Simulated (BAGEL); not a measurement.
# PHF4 (SMILES F[PH](F)(F)F): PBE0/6-31G(d) (density fitting with qzvpp-jkfit, spherical functions)

Aim: the energy change on altering one bond length of PHF4 at PBE0/6-31G* (density fitting with qzvpp-jkfit, spherical functions), from 2 runs. 

The calculation is run with BAGEL 1.2.2.

4 further runs of the same task are left out: 1 that didn't finish, 3 set aside as unsound or not needed.

### Step 1. The molecule

The species is PHF4 (6 atoms), meant as a singlet with charge 0. As SMILES, `F[PH](F)(F)F`. The shape is that of a GFN2-xTB optimisation.

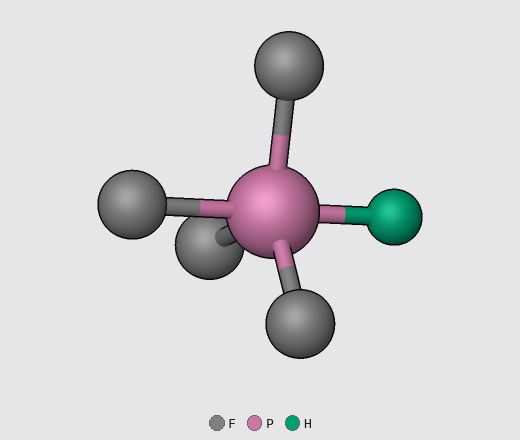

Viewed from a chosen angle; fluorine grey, phosphorus pink, hydrogen teal.

### Step 2. A single-point energy at PBE0/6-31G(d) (density fitting with qzvpp-jkfit, spherical functions)

File input.json:

```json
{ "bagel" : [

{
  "title" : "molecule",
  "basis" : "6-31gs.json",
  "df_basis" : "qzvpp-jkfit",
  "angstrom" : true,
  "geometry" : [
    { "atom" : "F", "xyz" : [   -1.204360,   -0.809000,    0.676720 ] },
    { "atom" : "P", "xyz" : [    0.020810,    0.021280,    0.065360 ] },
    { "atom" : "F", "xyz" : [    1.429870,   -0.682640,   -0.217420 ] },
    { "atom" : "F", "xyz" : [   -0.444930,   -0.494460,   -1.375400 ] },
    { "atom" : "F", "xyz" : [   -0.222440,    1.510330,   -0.459430 ] },
    { "atom" : "H", "xyz" : [    0.421050,    0.454480,    1.310160 ] }
  ]
},
{ "title" : "ks", "xc_func" : "pbe0", "charge" : 0 },
{ "title" : "print", "file" : "orbitals.molden", "orbitals" : true }

]}
```

The basis set 6-31G* is read from a file made from the Basis Set Exchange's data (not shown).

On the command line:

```bash
$ BAGEL_NUM_THREADS=1 BAGEL input.json > input.out
```

Standard output:

```text
* using 1 threads per process

  ===============================================================
  ===============================================================

  *** Geometry ***

  { "atom" : "F", "xyz" : [     -2.275911,     -1.528788,      1.278815 ] },
  { "atom" : "P", "xyz" : [      0.039325,      0.040213,      0.123512 ] },
  { "atom" : "F", "xyz" : [      2.702063,     -1.290003,     -0.410864 ] },
  { "atom" : "F", "xyz" : [     -0.840796,     -0.934394,     -2.599129 ] },
  { "atom" : "F", "xyz" : [     -0.420351,      2.854110,     -0.868197 ] },
  { "atom" : "H", "xyz" : [      0.795669,      0.858843,      2.475844 ] },

  Number of auxiliary basis functions:      454

  Since a DF basis is specified, we compute 2- and 3-index integrals:
    o Being stored without compression. Storage requirement is 0.021 GB

  Number of basis functions:       76
  Number of electrons      :       52

    * METHOD: MOLECULE                             0.18

  *** Kohn-Sham DFT ***

    * Removing 10775 points whose weight is below 1.00e-10
    * Grid points: 78661

  === Nuclear Repulsion ===
   297.2005545762

       - DIIS with orbital gradients will be used.

  === KS iteration (pbe0 / 6-31gs.json) ===
      0       -710.75132742          0.15495620           0.27
      1       -707.33861128          0.16216082           0.26
      2       -624.10431358          0.24305309           0.26
      3       -734.39599052          0.09860461           0.26
      4       -739.40398042          0.05671892           0.26
      5       -740.81289498          0.01120551           0.26
      6       -740.84623020          0.00849473           0.26
      7       -740.87027583          0.00258010           0.26
      8       -740.87317670          0.00021114           0.26
      9       -740.87319567          0.00003867           0.26
     10       -740.87319594          0.00003001           0.26
     11       -740.87319632          0.00000376           0.27
     12       -740.87319632          0.00000289           0.26
     13       -740.87319633          0.00000064           0.26
     14       -740.87319633          0.00000006           0.27
     15       -740.87319633          0.00000002           0.27
     16       -740.87319633          0.00000001           0.26
     17       -740.87319633          0.00000001           0.26
    * SCF iteration converged.

    * Permanent dipole moment:
           (   -0.212791,    -0.229902,    -0.660918) a.u.

    * METHOD: KS                                   5.02

    * METHOD: PRINT                                0.01

  ===============================================================
```

It took 5.4 s on 1 thread of Arm Neoverse V2, shared host; peak memory 0.32 GiB.

### Step 3. The distorted shape at the same level

File calc.json:

```json
{ "bagel" : [

{
  "title" : "molecule",
  "basis" : "6-31gs.json",
  "df_basis" : "qzvpp-jkfit",
  "angstrom" : true,
  "geometry" : [
    { "atom" : "F", "xyz" : [      -1.131383,      -1.255730,       0.834162 ] },
    { "atom" : "P", "xyz" : [       0.093787,      -0.425450,       0.222802 ] },
    { "atom" : "F", "xyz" : [       1.502847,      -1.129370,      -0.059978 ] },
    { "atom" : "F", "xyz" : [      -0.371953,      -0.941190,      -1.217958 ] },
    { "atom" : "F", "xyz" : [      -0.222440,       1.510330,      -0.459430 ] },
    { "atom" : "H", "xyz" : [       0.494027,       0.007750,       1.467602 ] }
  ]
},

{ "title" : "ks", "xc_func" : "pbe0" },

{ "title" : "print", "file" : "orbitals.molden", "orbitals" : true }

]}
```

The basis set 6-31G* is read from a file made from the Basis Set Exchange's data (not shown).

On the command line:

```bash
$ BAGEL_NUM_THREADS=1 BAGEL calc.json > calc.out
```

Standard output:

```text
* using 1 threads per process

  ===============================================================
  ===============================================================

  *** Geometry ***

  { "atom" : "F", "xyz" : [     -2.138004,     -2.372986,      1.576338 ] },
  { "atom" : "P", "xyz" : [      0.177232,     -0.803984,      0.421035 ] },
  { "atom" : "F", "xyz" : [      2.839969,     -2.134200,     -0.113342 ] },
  { "atom" : "F", "xyz" : [     -0.702889,     -1.778591,     -2.301607 ] },
  { "atom" : "F", "xyz" : [     -0.420351,      2.854110,     -0.868197 ] },
  { "atom" : "H", "xyz" : [      0.933576,      0.014645,      2.773366 ] },

  Number of auxiliary basis functions:      454

  Since a DF basis is specified, we compute 2- and 3-index integrals:
    o Being stored without compression. Storage requirement is 0.021 GB

  Number of basis functions:       76
  Number of electrons      :       52

    * METHOD: MOLECULE                             0.17

  *** Kohn-Sham DFT ***

    * Removing 10160 points whose weight is below 1.00e-10
    * Grid points: 79276

  === Nuclear Repulsion ===
   279.7451259526

       - DIIS with orbital gradients will be used.

  === KS iteration (pbe0 / 6-31gs.json) ===
      0       -700.80168034          0.14716976           0.28
      1       -562.40883642          0.17646716           0.26
      2       -682.57691573          0.15870346           0.26
      3       -712.91376362          0.10840087           0.26
      4       -737.79962630          0.07530776           0.27
      5       -727.72327313          0.08390672           0.27
      6       -733.90016963          0.10518912           0.27
      7       -736.44982823          0.08437324           0.26
      8       -740.54528049          0.02024631           0.26
      9       -740.71532730          0.01165853           0.27
     10       -740.77480335          0.00714394           0.26
     11       -740.79574377          0.00214639           0.26
     12       -740.79774241          0.00042150           0.26
     13       -740.79782939          0.00010430           0.26
     14       -740.79783335          0.00004900           0.27
     15       -740.79783431          0.00001859           0.26
     16       -740.79783445          0.00000733           0.26
     17       -740.79783447          0.00000186           0.27
     18       -740.79783447          0.00000138           0.27
     19       -740.79783447          0.00000020           0.27
     20       -740.79783447          0.00000013           0.26
     21       -740.79783447          0.00000005           0.26
     22       -740.79783447          0.00000003           0.26
     23       -740.79783447          0.00000001           0.26
    * SCF iteration converged.

    * Permanent dipole moment:
           (   -0.338090,     0.510770,    -0.933380) a.u.

    * METHOD: KS                                   6.66

    * METHOD: PRINT                                0.01

  ===============================================================
```

Wall time 7.2 s (1 thread of Arm Neoverse V2, shared host); peak memory 0.32 GiB.

### Step 4. Summary of results

Level: PBE0/6-31G* (density fitting with qzvpp-jkfit, spherical functions).

| quantity | value |
| --- | --- |
| first shape: total energy | -740.87320 Eh |
| first shape: dipole moment | 1.86 D |
| first shape: HOMO energy | -10.87 eV |
| first shape: LUMO energy | 1.04 eV |
| first shape: HOMO–LUMO gap | 11.90 eV |
| distorted shape: total energy | -740.79783 Eh |
| distorted shape: dipole moment | 2.84 D |
| distorted shape: HOMO energy | -9.88 eV |
| distorted shape: LUMO energy | -2.36 eV |
| distorted shape: HOMO–LUMO gap | 7.53 eV |
| energy change with the P2–F5 bond stretched from 1.597 to 2.077 Å | 2.051 eV |

What this shows: With the P2–F5 bond stretched from 1.597 to 2.077 Å the energy rises by 2.05 eV (47 kcal/mol). The first shape isn't relaxed at this level, so the change isn't measured from a minimum.
